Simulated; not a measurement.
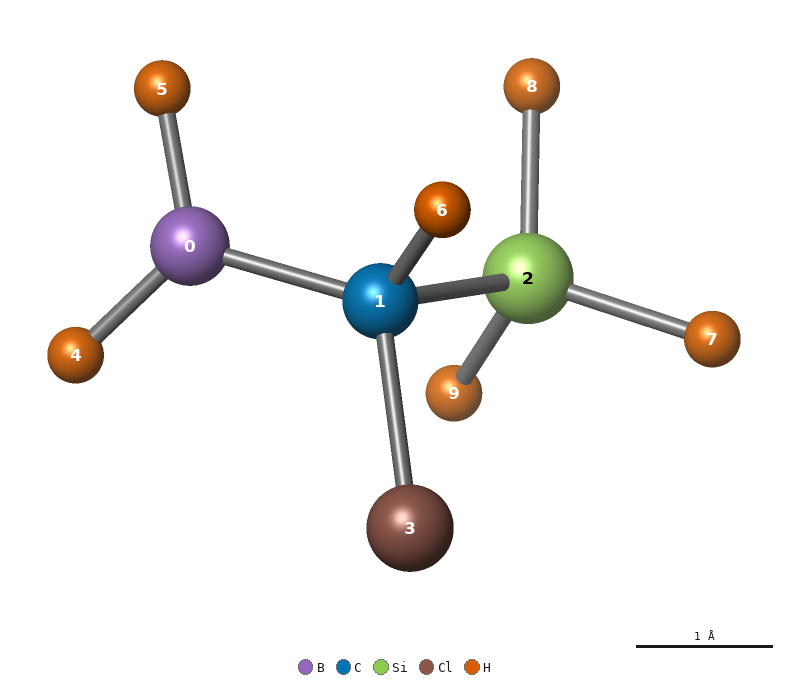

The picture shows the input geometry. Atoms are numbered from 0, in the order of the input.

The calculation was set up as follows.

```yaml
crystal:
  periodic: [false, false, false]
  atoms:
    - {symbol: B, position_ang: [-0.722376, 1.265727, -0.456180]}
    - {symbol: C, position_ang: [-0.639884, -0.259160, -0.384031]}
    - {symbol: Si, position_ang: [0.905521, -0.647808, 0.677290]}
    - {symbol: Cl, position_ang: [-0.416322, -1.137334, -1.928240]}
    - {symbol: H, position_ang: [-0.361832, 1.870971, -1.418486]}
    - {symbol: H, position_ang: [-1.083798, 1.846211, 0.526912]}
    - {symbol: H, position_ang: [-1.466127, -0.726970, 0.159044]}
    - {symbol: H, position_ang: [1.054735, -2.121130, 0.716724]}
    - {symbol: H, position_ang: [0.711945, -0.115425, 2.050696]}
    - {symbol: H, position_ang: [2.101339, -0.026284, 0.059271]}
basis:
  gaussian: {orbitals: "6-31G*"}
hamiltonian: {xc: {name: PBE}}
md: {timestep: 0.5 fs, n_steps: 50, ensemble: nve, temperature: 300, initial_velocities: maxwell_boltzmann, seed: 52}
```

Command:

```sh
dft run in.yaml --threads 2 --pin off --events-out ev --progress --plain --max-ram 4352MiB
```

Result (its end):

```
mean field -22197.12427386 eV, -815.7292713130 hartree, gradient 1.3e-5 eV, S^2 0.000000; 1 other end points of the search recorded, 0 dependent functions left out
the calculation of the forces begins
reference -22197.12430768 eV, -815.7292725561 hartree; 24, 24 occupied and 56, 56 virtual orbitals, 1009 factors
md step    50: t =    25.00 fs  T =    94.2 K  F+E_penalty+E_count = -22197.12427386 eV  E_kin = 0.097441 eV  conserved = -22197.02683256 eV  (26 SCF iters)
Total energy: -22197.12430768 eV, -815.7292725561 hartree
Atom 0 at    -0.708561     1.344954    -0.361045 Å, force    -0.290942    -1.306181    -0.523725 eV/Å
Atom 1 at    -0.658318    -0.237075    -0.409229 Å, force    -0.250051     0.092840     0.363899 eV/Å
Atom 2 at     0.925157    -0.633845     0.700753 Å, force     0.043831     0.580768    -0.273259 eV/Å
Atom 3 at    -0.430596    -1.189760    -1.974739 Å, force     0.224005     0.537699     0.108364 eV/Å
Atom 4 at    -0.145764     2.058318    -1.124171 Å, force     0.326297     0.011956    -0.379436 eV/Å
Atom 5 at    -1.330298     1.873574     0.500368 Å, force    -0.125287     0.002347     0.583456 eV/Å
Atom 6 at    -1.486500    -0.822027     0.075661 Å, force     0.408861     0.715439    -0.010076 eV/Å
Atom 7 at     0.960126    -2.137489     0.687067 Å, force     0.199414     0.198352     0.233964 eV/Å
Atom 8 at     0.806410     0.048893     2.038857 Å, force    -0.235925    -0.397412     0.092014 eV/Å
Atom 9 at     2.178683     0.048039     0.177973 Å, force    -0.300203    -0.435809    -0.195201 eV/Å
Dipole moment:    -0.005347    -0.009662     0.367361 e Å
```

The run converged.

A run of the calculation behind this (10 atoms in its input) took 1.9 min of wall time on 2 threads of Intel Xeon Platinum 8259CL. The host was shared with other jobs. The program was a development build.
